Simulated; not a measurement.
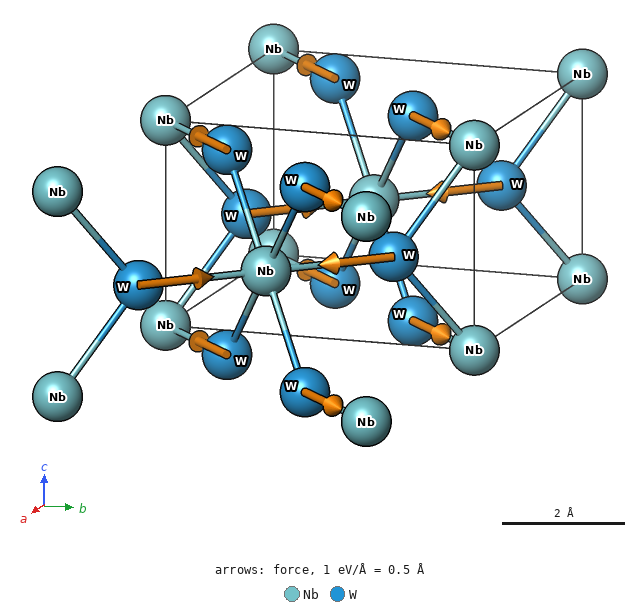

Starting geometry of solid NbW$_{2}$ (built on the rutile_136 type) (coarse preliminary run) with the computed forces as orange arrows. Style: ball-and-stick. Shown: the cell of the calculation, repeated 2 × 1 × 1 with one cell outlined, slightly off an axis.

Case: rutile type (P4_2/mnm, No. 136).

These are results of an electronic-structure code, DFT PBE, scalar-relativistic, plane waves, PAW, not measurements. Settings: plane-wave cutoff 420 eV; k-point mesh 4 × 4 × 6; occupations gaussian; smearing width 0.1 eV; no spin polarisation; cell and atoms relaxed; force threshold 0.04 eV/Å; at most 70 steps.

Is this structure relaxed? If not, where do the atoms go?

It isn't relaxed: the largest force vector, on W atoms, is 2.81 eV/Å. The atoms end up moving mostly along the starting forces (cosine between the two patterns 1.00). The largest moves relative to the cell, 0.38 Å, are those of W atoms. Nb stays in place. Cell: a = b 5.407 → 6.633 Å (+22.7 %), c 3.483 → 2.873 Å (−17.5 %). Volume +24.2 %. Near-neighbour distances that change, for instance: W–W 2.967 → 4.396 Å, W–W 3.483 → 2.873 Å, Nb–Nb 3.483 → 2.873 Å, Nb–W 2.288 → 2.626 Å. Among the angles between lasting bonds that change: W–Nb–W 99.1° → 66.3°, W–Nb–W 80.9° → 113.7°, Nb–W–Nb 99.1° → 66.3°. The space group stays P4_2/mnm (No. 136). The energy falls by 1278 meV per atom in 13 accepted moves (16 points after the start). Largest force component: 2 eV/Å at the start, 0.0014 eV/Å at the end. Pressure: 58.40 GPa at the start and −0.05 GPa at the end. The line search rejected the trial step at point 10 of the run, counted from 0. The SCF was repeated twice at an unchanged geometry on a basis and grid sized afresh for the cell, which shifted the energy by 25.2 meV per atom at most.

Cost: the PBE cell relaxation behind this (6 atoms in its input) needed 70 s of wall time on one thread of Intel Xeon 6975P-C (Granite Rapids), with a peak memory of 0.49 GiB. The command was `dft run input.yaml --threads 1 --pin off --max-ram 2560MiB --backend cpu --events-out ev --progress --plain --runs-dir out`. The host was shared with other jobs. The program was a development build.
